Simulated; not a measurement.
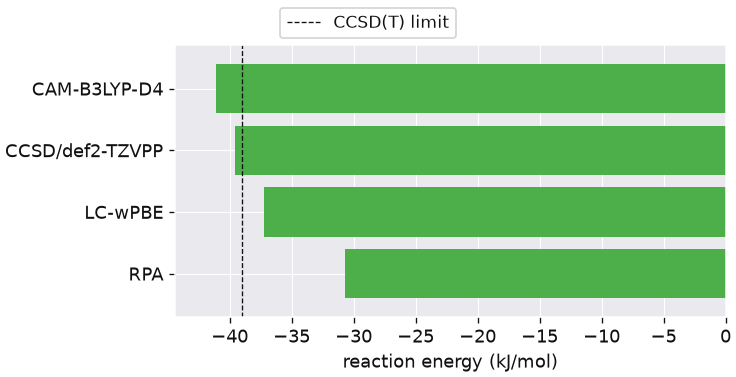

Electronic reaction energy of C₄H₁₀ (CC(C)C) + CF₃ (F[C](F)F) [doublet] → C₄H₉ (C[C](C)C) [doublet] + CHF₃ (FC(F)F) (SMILES in brackets) at several levels (functionals in def2-TZVPP unless a basis is named), isolated molecules at PBE0-D4 triple-zeta geometries, minima by their frequencies, no zero-point or thermal terms. The line is frozen-core CCSD(T) at the basis limit (MP2 extrapolated from triple and quadruple zeta, plus CCSD(T) less MP2 in a smaller set). RPA holds a correlation term that converges slowly with the basis, so part of the distance to the limit is basis error. No dispersion term is added to LC-wPBE. The distance of CCSD/def2-TZVPP to the limit includes basis error.

What do zero-point energy and temperature add?

Zero-point change −4.8 kJ/mol; at 298.15 K and 1 bar the CCSD(T) limit plus thermal terms gives an enthalpy of reaction of −42.1 and a free energy of −47.0 kJ/mol (harmonic PBE0-D4 modes, ideal gas).

Which level comes closest to the line (CCSD(T) limit), and which misses most?

Closest CCSD/def2-TZVPP (−39.6 kJ/mol), against −39.0 kJ/mol; farthest RPA (−30.7 kJ/mol).
